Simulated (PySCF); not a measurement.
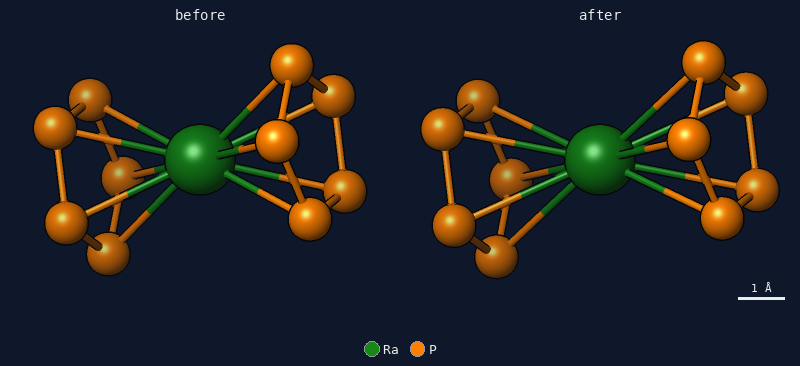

The structure of RaP10 before (left) and after (right) a relaxation, at one scale.

The picture is a ball-and-stick view, seen from a free direction.

Level of theory: RKS PBE, Ra CRENBL with ECP78, P def2-SVP; non-relativistic Hamiltonian with scalar-relativistic core potentials; density fitting in PySCF 2.14.0. Settings: symmetry kept (D5d).

What changed between the two?

Answer. The largest moves after the best rigid fit, 0.30 Å, are those of P atoms. Ra stays in place. Some distances before and after: P–Ra 3.270 → 3.532 Å, P–P 2.116 → 2.141 Å. Over 7 geometry steps the energy falls by 62.0 kJ/mol. Largest force component: 0.65 eV/Å at the start, 0.0012 eV/Å at the end.

Timing: the PySCF run behind this (11 atoms in its input) needed 92 s of wall time on 4 threads of Intel Xeon Platinum 8488C (Sapphire Rapids). The host was shared, so the time is rough.
